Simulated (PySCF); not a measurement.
## Run report: PtBr2, single-point calculation

- system: PtBr2, multiplicity 3
- method: UHF/sbkjc, mp2 (PySCF 2.14.0)

The run did not end well.

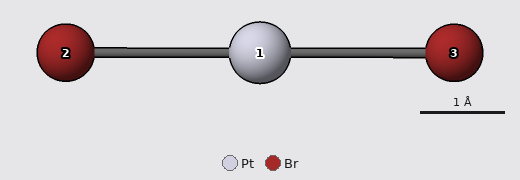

Fig. 1: The input geometry (ball-and-stick view, seen on its broad side; atoms are numbered from 1 in the order of the input). Sticks mark near contacts.

The input:
```python
from pyscf import gto, scf, mp

mol = gto.M(
    atom='Pt 0 0 0; Br 0 0 2.327; Br 0 0 -2.327',
    basis='sbkjc',
    ecp={'Pt': 'sbkjc', 'Br': 'sbkjc'},
    charge=0,
    spin=2,
    verbose=4,
)
mf = scf.UHF(mol)
mf.max_cycle = 8
mf = mf.newton()
mf.kernel()
mp.MP2(mf).kernel()
mf.dip_moment()
print('orbital energies (hartree):', [e[max(0, n-3):n+3].round(4) for e, n in zip(mf.mo_energy, mol.nelec)])
```

Run on 1 CPU thread, shared host.

Launch command:
```bash
OMP_NUM_THREADS=1 python input.py
```

What the program printed:
```
PySCF version 2.14.0

[INPUT] verbose = 4
[INPUT] num. atoms = 3
[INPUT] num. electrons = 32
[INPUT] charge = 0
[INPUT] spin (= nelec alpha-beta = 2S) = 2
[INPUT] symmetry False subgroup None
[INPUT] Mole.unit = angstrom
[INPUT] Symbol           X                Y                Z      unit          X                Y                Z       unit  Magmom
[INPUT]  1 Pt     0.000000000000   0.000000000000   0.000000000000 AA    0.000000000000   0.000000000000   0.000000000000 Bohr   0.0
[INPUT]  2 Br     0.000000000000   0.000000000000   2.327000000000 AA    0.000000000000   0.000000000000   4.397392691863 Bohr   0.0
[INPUT]  3 Br     0.000000000000   0.000000000000  -2.327000000000 AA    0.000000000000   0.000000000000  -4.397392691863 Bohr   0.0

nuclear repulsion = 62.8781688093597
number of shells = 19
number of NR pGTOs = 93
number of NR cGTOs = 47
basis = sbkjc
ecp = {'Pt': 'sbkjc', 'Br': 'sbkjc'}

******** <class 'pyscf.soscf.newton_ah.SecondOrderUHF'> ********
method = SecondOrderUHF
initial guess = minao
damping factor = 0
level_shift factor = 0
DIIS = <class 'pyscf.scf.diis.CDIIS'>
diis_start_cycle = 1
diis_space = 8
diis_damp = 0
SCF conv_tol = 1e-09
SCF conv_tol_grad = None
SCF max_cycles = 8
direct_scf = True
direct_scf_tol = 1e-13
number electrons alpha = 17  beta = 15
******** <class 'pyscf.scf.uhf.UHF'> Newton solver flags ********
SCF tol = 1e-09
conv_tol_grad = None
max. SCF cycles = 8
direct_scf = True
direct_scf_tol = 1e-13
max_cycle_inner = 12
max_stepsize = 0.05
ah_start_tol = 1e+09
ah_level_shift = 0
ah_conv_tol = 1e-12
ah_lindep = 1e-14
ah_start_cycle = 1
ah_max_cycle = 40
ah_grad_trust_region = 2.5
kf_interval = 4
kf_trust_region = 5
canonicalization = True
Set conv_tol_grad to 3.16228e-05

WARN: alpha nocc = 17  HOMO 0.201740698379657 >= LUMO 0.20174069837966

  beta  nocc = 15  HOMO = 0.13081874516952  LUMO = 0.162595849341621

WARN: HOMO 0.201740698379657 >= LUMO 0.162595849341621

Initial guess E= -132.256964229075  |g|= 3.46172
macro= 0  E= -141.465455295798  delta_E= -9.20849  |g|= 1.86616  3 KF 15 JK
macro= 1  E= -143.039928628507  delta_E= -1.57447  |g|= 0.323931  3 KF 17 JK
macro= 2  E= -143.157155647165  delta_E= -0.117227  |g|= 0.0638786  3 KF 24 JK
macro= 3  E= -143.158669023912  delta_E= -0.00151338  |g|= 0.0135761  3 KF 23 JK
macro= 4  E= -143.158484396951  delta_E= 0.000184627  |g|= 0.0135761  1 KF 8 JK
macro= 5  E= -143.159450087772  delta_E= -0.000965691  |g|= 0.0256617  2 KF 11 JK
macro= 6  E= -143.158781693713  delta_E= 0.000668394  |g|= 0.0142573  2 KF 17 JK
macro= 7  E= -143.158867840994  delta_E= -8.61473e-05  |g|= 0.0142573  1 KF 7 JK
Canonicalize SCF orbitals
macro X = 8  E=-143.158867840994  |g|= 0.0142573  total 19 KF 131 JK

WARN: HOMO -0.05122201121748914 > LUMO -0.39701103707246854 was found in the canonicalized orbitals.

SCF not converged.
SCF energy = -143.158867840994 after 8 cycles  <S^2> = 2.0595463  2S+1 = 3.0394383

******** <class 'pyscf.mp.ump2.UMP2'> ********
nocc = (np.int64(17), np.int64(15)), nmo = (47, 47)
Init E(MP2) = -0.688582308941099
cycle = 1  E_corr(MP2) = -0.688582308941103  dE = -3.66373598e-15  norm(t2) = 2.81435e-12
E(UMP2) = -143.847450149935  E_corr = -0.688582308941103
E(SCS-UMP2) = -143.787501935322  E_corr = -0.628634094328902
E_corr(same-spin) = -0.22807462661587
E_corr(oppo-spin) = -0.460507682325233
Dipole moment(X, Y, Z, Debye): -0.29077, -0.24175,  0.55181
orbital energies (hartree): [array([-0.1629, -0.1629, -0.0512, -0.397 , -0.3969, -0.3101]), array([-0.5625, -0.1408, -0.1406, -0.3932, -0.393 , -0.2829])]
```

What the run reported:

| quantity | value |
| --- | --- |
| outcome | not converged |
| SCF energy | −143.158868 hartree |
| ⟨S²⟩ | 2.060 |
| dipole moment | 0.67 D |
| wall time | 3.4 s |

Diagnosis:

The run did not converge. Its last values are not results.

Hardware used: one thread of Arm Neoverse N1. The machine was shared with other jobs.
